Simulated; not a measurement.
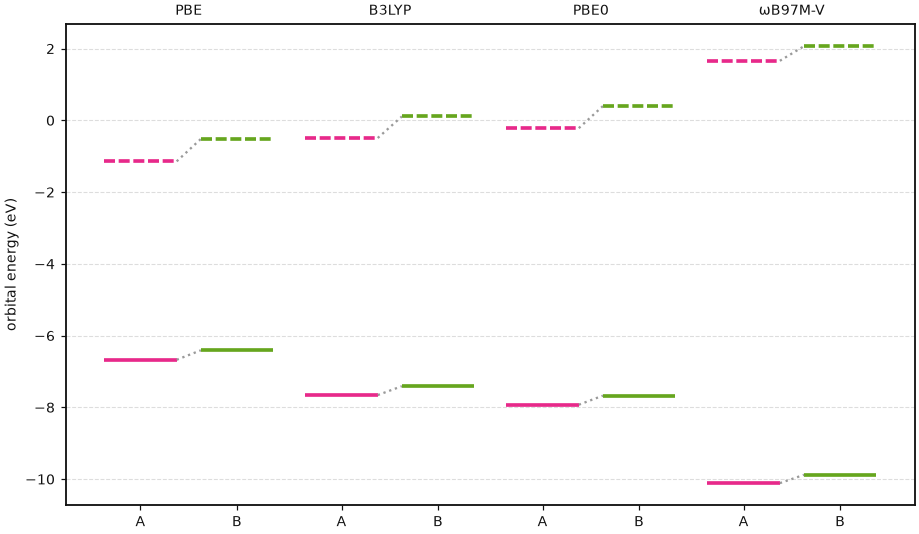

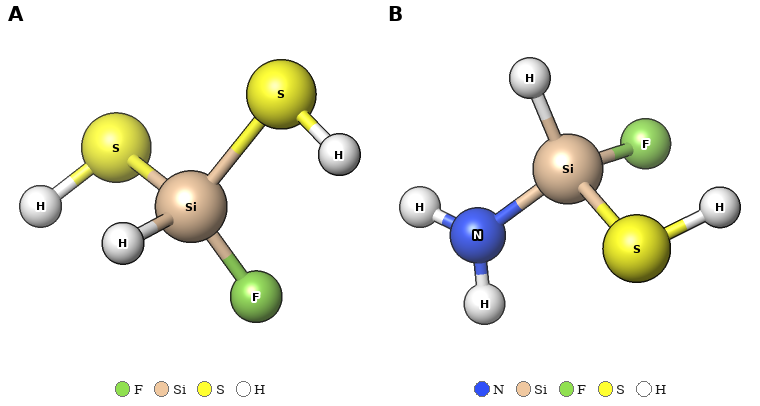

One change: A, SiH₃S₂F (SMILES F[SiH](S)S), becomes B, SiNH₄SF (SMILES N[Si@H](F)S). SH on Si is replaced by NH₂. HOMO (solid) and LUMO (dashed) computed in def2-TZVPP at PBE0-D4/def2-TZVP geometries, both minima by their frequencies, gas phase. Empty levels above zero depend strongly on the basis.

What does the change do to HOMO and LUMO?

PBE: the HOMO rises by 0.26 eV, the LUMO rises by 0.62 eV, and the separation goes from 5.53 to 5.89 eV. B3LYP: the HOMO rises by 0.25 eV, the LUMO rises by 0.60 eV, and the separation goes from 7.17 to 7.52 eV. PBE0: the HOMO rises by 0.25 eV, the LUMO rises by 0.62 eV, and the separation goes from 7.71 to 8.07 eV. ωB97M-V: the HOMO rises by 0.23 eV, the LUMO rises by 0.41 eV, and the separation goes from 11.77 to 11.95 eV.

Do the functionals agree on the effect?

They agree on the direction for both levels; the HOMO shift lies between 0.23 and 0.26 eV and the LUMO shift between 0.41 and 0.62 eV, while the separations themselves differ by up to 6.2 eV between functionals.
